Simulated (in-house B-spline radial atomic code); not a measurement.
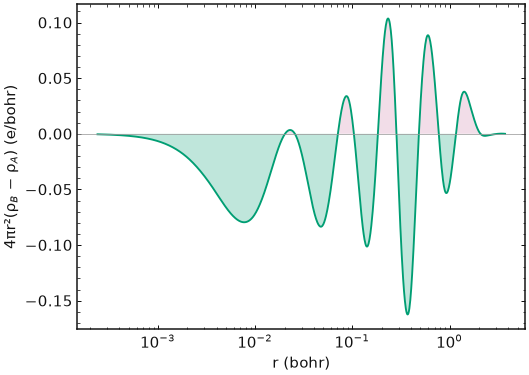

Po⁹⁺ (Z = 84, 75 electrons) in [Xe] 4f14 5d7 (high spin) was computed by two methods: BLYP; exchange-only LDA. Both runs are non-relativistic, spin-polarised and spherical. Computed with an in-house B-spline radial code.

The plot shows the radial density of run B less that of run A; on the logarithmic r axis, areas aren't charges.

A is BLYP and B is exchange-only LDA.

**How do the two densities differ?**

B holds 0.042 electrons more than A where the difference is positive (most at r = 0.23 bohr) and as many fewer where it is negative (most at r = 0.37 bohr), out of 75 electrons.

Of two timed runs behind this, the shorter needed 0.23 s of wall time and the longer 0.24 s, on one thread (processor not recorded).
